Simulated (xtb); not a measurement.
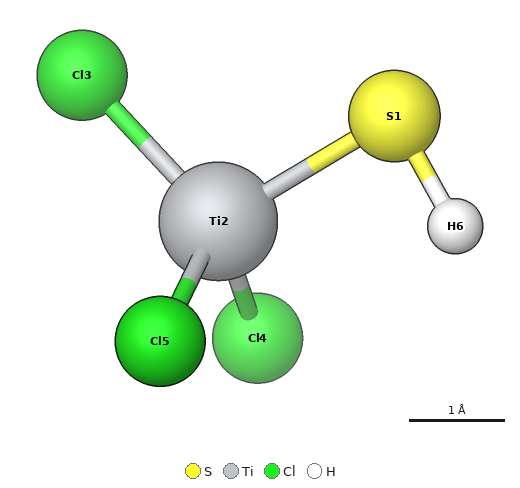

The starting structure (ball-and-stick view, seen at a tilt; atoms are numbered from 1 in the order of the input). Sticks mark near contacts.

# TiHSCl3: geometry relaxation (part 1 of 2)

- system: TiHSCl3
- method: GFN2-xTB (xtb 6.7.1 later snapshot)

The geometry comes from this level: PBE0-D4/def2-TZVP.

### Log
```
* xtb version 6.7.1
   ID    Z sym.   atoms
    1   16 S      1
    2   22 Ti     2
    3   17 Cl     3-5
    4    1 H      6

           -------------------------------------------------
          |                Calculation Setup                |
           -------------------------------------------------

          program call               : xtb struc.xyz --gfn2 -u 0 -o vtight
          coordinate file            : struc.xyz
          omp threads                :                     1

           -------------------------------------------------
          |                 G F N 2 - x T B                 |
           -------------------------------------------------

      * Hamiltonian:
        H0-scaling (s, p, d)           1.850000    2.230000    2.230000
        zeta-weighting                 0.500000
      * Dispersion:
        s8                             2.700000
        a1                             0.520000
        a2                             5.000000
        s9                             5.000000
      * Repulsion:
        kExp                           1.500000    1.000000
        rExp                           1.000000
      * Coulomb:
        alpha                          2.000000
        third order                    shell-resolved
        anisotropic                    true
        a3                             3.000000
        a5                             4.000000
        cn-shift                       1.200000
        cn-exp                         4.000000
        max-rad                        5.000000

          ...................................................
          :                      SETUP                      :
          :.................................................:
          :  # basis functions                  51          :
          :  # atomic orbitals                  46          :
          :  # shells                           16          :
          :  # electrons                        32          :
          :  max. iterations                   250          :
          :  Hamiltonian                  GFN2-xTB          :
          :  restarted?                      false          :
          :  GBSA solvation                  false          :
          :  PC potential                    false          :
          :  electronic temp.          300.0000000     K    :
          :  accuracy                    1.0000000          :
          :  -> integral cutoff          0.2500000E+02      :
          :  -> integral neglect         0.1000000E-07      :
          :  -> SCF convergence          0.1000000E-05 Eh   :
          :  -> wf. convergence          0.1000000E-03 e    :
          :  Broyden damping             0.4000000          :
          :  net charge                          0          :
          :  unpaired electrons                  0          :
          ...................................................

 iter      E             dE          RMSdq      gap      omega  full diag
   1    -19.2179871 -0.192180E+02  0.490E+00    1.35       0.0  T
   2    -19.2352260 -0.172389E-01  0.471E+00    2.52       1.0  T
   3    -19.2497739 -0.145478E-01  0.264E+00    2.10       1.0  T
   4    -19.2507776 -0.100371E-02  0.831E-01    1.78       1.0  T
   5    -19.2511060 -0.328461E-03  0.487E-01    1.84       1.0  T
   6    -19.2511952 -0.891841E-04  0.351E-01    1.98       1.0  T
   7    -19.2513479 -0.152718E-03  0.130E-01    1.90       1.0  T
   8    -19.2513351  0.127847E-04  0.140E-01    1.94       1.0  T
   9    -19.2513667 -0.315451E-04  0.269E-02    1.92       1.5  T
  10    -19.2513664  0.318833E-06  0.245E-02    1.91       1.7  T
  11    -19.2513669 -0.517690E-06  0.491E-03    1.91       8.3  T
  12    -19.2513669 -0.213444E-07  0.388E-03    1.92      10.5  T
  13    -19.2513669 -0.219043E-07  0.140E-03    1.92      29.2  T
  14    -19.2513669 -0.197417E-08  0.774E-04    1.92      52.7  T
  15    -19.2513669 -0.930477E-09  0.225E-04    1.92     181.3  T

   *** convergence criteria satisfied after 15 iterations ***

         #    Occupation            Energy/Eh            Energy/eV
      -------------------------------------------------------------
         1        2.0000           -1.1122785             -30.2666
       ...           ...                  ...                  ...
        10        2.0000           -0.4663811             -12.6909
        11        2.0000           -0.4662549             -12.6874
        12        2.0000           -0.4622231             -12.5777
        13        2.0000           -0.4617526             -12.5649
        14        2.0000           -0.4564076             -12.4195
        15        2.0000           -0.4415578             -12.0154
        16        2.0000           -0.4273759             -11.6295 (HOMO)
        17                         -0.3569812              -9.7140 (LUMO)
        18                         -0.3552802              -9.6677
        19                         -0.3311195              -9.0102
        20                         -0.3252535              -8.8506
        21                         -0.3221532              -8.7662
       ...                                ...                  ...
        46                          0.9930488              27.0222
      -------------------------------------------------------------
                  HL-Gap            0.0703947 Eh            1.9155 eV
             Fermi-level           -0.3921786 Eh          -10.6717 eV

 SCC (total)                   0 d,  0 h,  0 min,  0.008 sec
 SCC setup                      ...        0 min,  0.000 sec (  0.692%)
 Dispersion                     ...        0 min,  0.000 sec (  0.226%)
 classical contributions        ...        0 min,  0.000 sec (  0.053%)
 integral evaluation            ...        0 min,  0.001 sec ( 13.632%)
 iterations                     ...        0 min,  0.005 sec ( 62.782%)
 molecular gradient             ...        0 min,  0.002 sec ( 21.709%)
 printout                       ...        0 min,  0.000 sec (  0.775%)

         :::::::::::::::::::::::::::::::::::::::::::::::::::::
         ::                     SUMMARY                     ::
         :::::::::::::::::::::::::::::::::::::::::::::::::::::
         :: total energy             -19.210297590552 Eh    ::
         :: gradient norm              0.028955594537 Eh/a0 ::
         :: HOMO-LUMO gap              1.915536784482 eV    ::
         ::.................................................::
         :: SCC energy               -19.251359032957 Eh    ::
         :: -> isotropic ES            0.049916758442 Eh    ::
         :: -> anisotropic ES         -0.002322536718 Eh    ::
         :: -> anisotropic XC         -0.000191879793 Eh    ::
         :: -> dispersion             -0.006593608586 Eh    ::
         :: repulsion energy           0.041061442404 Eh    ::
         :: add. restraining           0.000000000000 Eh    ::
         :: total charge              -0.000000000000 e     ::
         :::::::::::::::::::::::::::::::::::::::::::::::::::::

      -----------------------------------------------------------
     |                   =====================                   |
     |                        A N C O P T                        |
     |                   =====================                   |
     |               Approximate Normal Coordinate               |
     |                Rational Function Optimizer                |
      -----------------------------------------------------------

          ...................................................
          :                      SETUP                      :
          :.................................................:
          :   optimization level         verytight          :
          :   max. optcycles                   200          :
          :   ANC micro-cycles                  20          :
          :   degrees of freedom                12          :
          :.................................................:
          :   RF solver                   davidson          :
          :   write xtbopt.log                true          :
          :   linear?                        false          :
          :   energy convergence         0.1000000E-06 Eh   :
          :   grad. convergence          0.2000000E-03 Eh/α :
          :   maximum RF displ.          1.0000000          :
          :   Hlow (freq-cutoff)         0.1000000E-01      :
          :   Hmax (freq-cutoff)         5.0000000          :
          :   S6 in model hess.         20.0000000          :
          ...................................................

generating ANC from exact Hessian ...
Using Lindh-Hessian (1995)
 Shifting diagonal of input Hessian by    1.0051667219736767E-002
 Lowest  eigenvalues of input Hessian
    0.010000    0.000000    0.000000    0.000000    0.000000    0.000000
    0.000000    0.010828    0.011361    0.011894    0.012269    0.012604
    0.016108    0.096251    0.176942    0.224904    0.239278    0.777442
 Highest eigenvalues
    0.016108    0.096251    0.176942    0.224904    0.239278    0.777442

........................................................................
.............................. CYCLE    1 ..............................
........................................................................

 iter      E             dE          RMSdq      gap      omega  full diag
   1    -19.2513669 -0.192514E+02  0.144E-04    1.92       0.0  T
   2    -19.2513669 -0.126086E-10  0.101E-04    1.92     402.9  T
   3    -19.2513669 -0.924416E-11  0.850E-05    1.92     480.5  T
     SCC iter.                  ...        0 min,  0.001 sec
     gradient                   ...        0 min,  0.002 sec
 * total energy  :   -19.2102976 Eh     change       -0.6737721E-10 Eh
   gradient norm :     0.0289559 Eh/α   predicted     0.0000000E+00 (-100.00%)
   displ. norm   :     0.2846791 α      lambda       -0.5797497E-02
   maximum displ.:     0.1470133 α      in ANC's #9, #4, #2, ...

........................................................................
.............................. CYCLE    2 ..............................
........................................................................

 iter      E             dE          RMSdq      gap      omega  full diag
   1    -19.2608290 -0.192608E+02  0.103E+00    1.97       0.0  T
   2    -19.2610608 -0.231774E-03  0.675E-01    1.84       1.0  T
   3    -19.2610875 -0.267053E-04  0.272E-01    1.87       1.0  T
   4    -19.2610755  0.120264E-04  0.179E-01    1.82       1.0  T
   5    -19.2611150 -0.395569E-04  0.406E-02    1.84       1.0  T
   6    -19.2611168 -0.180330E-05  0.222E-02    1.84       1.8  T
   7    -19.2611174 -0.604618E-06  0.126E-02    1.85       3.2  T
   8    -19.2611177 -0.202689E-06  0.701E-03    1.84       5.8  T
   9    -19.2611177 -0.629112E-07  0.257E-03    1.84      15.9  T
  10    -19.2611177 -0.129131E-07  0.175E-03    1.84      23.3  T
  11    -19.2611177 -0.933657E-08  0.756E-04    1.84      54.0  T
  12    -19.2611177 -0.102037E-08  0.490E-04    1.84      83.3  T
     SCC iter.                  ...        0 min,  0.003 sec
     gradient                   ...        0 min,  0.002 sec
 * total energy  :   -19.2129843 Eh     change       -0.2686757E-02 Eh
   gradient norm :     0.0075568 Eh/α   predicted    -0.3133671E-02 (  16.63%)
   displ. norm   :     0.1436174 α      lambda       -0.4607009E-03
   maximum displ.:     0.1261280 α      in ANC's #4, #7, #2, ...

........................................................................
.............................. CYCLE    3 ..............................
........................................................................

 iter      E             dE          RMSdq      gap      omega  full diag
   1    -19.2619718 -0.192620E+02  0.514E-01    1.90       0.0  T
   2    -19.2619820 -0.102386E-04  0.272E-01    1.89       1.0  T
   3    -19.2619872 -0.516674E-05  0.863E-02    1.88       1.0  T
   4    -19.2619864  0.810633E-06  0.471E-02    1.87       1.0  T
   5    -19.2619895 -0.316483E-05  0.211E-02    1.88       1.9  T
   6    -19.2619899 -0.330722E-06  0.100E-02    1.88       4.1  T
   7    -19.2619900 -0.100228E-06  0.330E-03    1.87      12.4  T
   8    -19.2619900 -0.124287E-07  0.164E-03    1.87      25.0  T
   9    -19.2619900 -0.162061E-08  0.167E-04    1.87     245.0  T
  10    -19.2619900 -0.154614E-10  0.932E-05    1.87     437.8  T
     SCC iter.                  ...        0 min,  0.003 sec
     gradient                   ...        0 min,  0.002 sec
 * total energy  :   -19.2131786 Eh     change       -0.1942601E-03 Eh
   gradient norm :     0.0024331 Eh/α   predicted    -0.2351010E-03 (  21.02%)
   displ. norm   :     0.0291331 α      lambda       -0.3393233E-04
   maximum displ.:     0.0254427 α      in ANC's #7, #4, #8, ...

........................................................................
.............................. CYCLE    4 ..............................
........................................................................

 iter      E             dE          RMSdq      gap      omega  full diag
   1    -19.2615487 -0.192615E+02  0.983E-02    1.87       0.0  T
   2    -19.2615493 -0.592475E-06  0.486E-02    1.86       1.0  T
   3    -19.2615491  0.182396E-06  0.246E-02    1.87       1.7  T
   4    -19.2615496 -0.506620E-06  0.130E-02    1.86       3.1  T
   5    -19.2615497 -0.922283E-07  0.546E-03    1.87       7.5  T
   6    -19.2615497 -0.193141E-07  0.186E-03    1.87      22.0  T
   7    -19.2615497 -0.479889E-08  0.659E-04    1.87      62.0  T
   8    -19.2615497 -0.563301E-09  0.291E-04    1.87     140.3  T
     SCC iter.                  ...        0 min,  0.002 sec
     gradient                   ...        0 min,  0.002 sec
 * total energy  :   -19.2131934 Eh     change       -0.1484066E-04 Eh
   gradient norm :     0.0012162 Eh/α   predicted    -0.1698125E-04 (  14.42%)
   displ. norm   :     0.0134056 α      lambda       -0.3835816E-05
   maximum displ.:     0.0115020 α      in ANC's #2, #7, #9, ...

........................................................................
.............................. CYCLE    5 ..............................
........................................................................

 iter      E             dE          RMSdq      gap      omega  full diag
   1    -19.2617864 -0.192618E+02  0.649E-02    1.87       0.0  T
   2    -19.2617866 -0.204115E-06  0.310E-02    1.87       1.3  T
   3    -19.2617866 -0.104018E-07  0.643E-03    1.87       6.4  T
   4    -19.2617866 -0.123334E-07  0.369E-03    1.86      11.0  T
   5    -19.2617867 -0.106370E-07  0.232E-03    1.87      17.6  T
   6    -19.2617867 -0.502183E-08  0.869E-04    1.86      47.0  T
   7    -19.2617867 -0.126281E-08  0.543E-04    1.87      75.2  T
     SCC iter.                  ...        0 min,  0.002 sec
     gradient                   ...        0 min,  0.002 sec
 * total energy  :   -19.2131957 Eh     change       -0.2213054E-05 Eh
   gradient norm :     0.0004913 Eh/α   predicted    -0.1915777E-05 ( -13.43%)
   displ. norm   :     0.0076762 α      lambda       -0.1060092E-05
   maximum displ.:     0.0054059 α      in ANC's #7, #4, #9, ...

........................................................................
.............................. CYCLE    6 ..............................
........................................................................

 iter      E             dE          RMSdq      gap      omega  full diag
   1    -19.2618398 -0.192618E+02  0.205E-02    1.87       0.0  T
   2    -19.2618399 -0.362614E-07  0.106E-02    1.87       3.8  T
   3    -19.2618398  0.305818E-07  0.600E-03    1.87       6.8  T
   4    -19.2618399 -0.488776E-07  0.176E-03    1.87      23.2  T
   5    -19.2618399 -0.936186E-09  0.785E-04    1.87      52.0  T
   6    -19.2618399 -0.403915E-09  0.315E-04    1.87     129.6  T
     SCC iter.                  ...        0 min,  0.002 sec
     gradient                   ...        0 min,  0.002 sec
 * total energy  :   -19.2131964 Eh     change       -0.6964833E-06 Eh
   gradient norm :     0.0001098 Eh/α   predicted    -0.5287729E-06 ( -24.08%)
   displ. norm   :     0.0017773 α      lambda       -0.7417358E-07
   maximum displ.:     0.0009568 α      in ANC's #8, #2, #5, ...
```

The xtb run behind this (6 atoms in its input) needed 0.07 s of wall time on one thread of Arm Neoverse V2. The command was `xtb struc.xyz --gfn2 -u 0 -o vtight > run.log 2> xtb.err`. The host was shared with other jobs.
